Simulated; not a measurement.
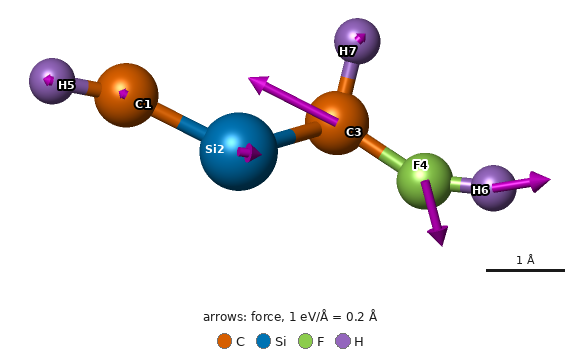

Starting geometry of C2H3FSi with the computed forces as purple arrows. A ball-and-stick model, seen at a tilt.



Level of theory: RKS PBE-D4/def2-SVP. Set-up: force threshold 0.03 eV/Å; at most 250 steps.

What follows when this structure is relaxed?

Answer. It isn't relaxed: the largest force vector, on C3, is 6.52 eV/Å. The final displacements have little in common with the starting forces (cosine between the two patterns 0.11). The atom that moves furthest after the best rigid fit is Si2 (1.32 Å). Largest moves by element: Si 1.32 Å, H 1.27 Å, F 1.04 Å, C 1.01 Å. Some distances before and after: C1–C3 3.134 → 1.351 Å, C3–F4 1.377 → 2.890 Å, C1–Si2 1.636 → 1.853 Å, F4–H6 0.910 → 0.950 Å. New bonds form: C1–C3 (3.13 → 1.35 Å). Bonds break: C3–F4 (1.38 → 2.89 Å). Among the angles between lasting bonds that change: C1–Si2–C3 123.8° → 42.4°, Si2–C3–H7 108.7° → 158.0°. After 41 accepted moves (44 points after the start) the energy has fallen by 169.0 kcal/mol. Largest force component: 5.3 eV/Å at the start, 0.006 eV/Å at the end. The line search rejected the trial steps at points 7, 36, 39 of the run, counted from 0.

Time and hardware: the run behind this (7 atoms in its input) took 50 s of wall time on 2 threads of Arm Neoverse V1. Launch command: `dft run in.yaml --threads 2 --pin off --events-out ev --progress --plain --max-ram 4352MiB`. The host was shared, so the time is rough. The program was a development build.
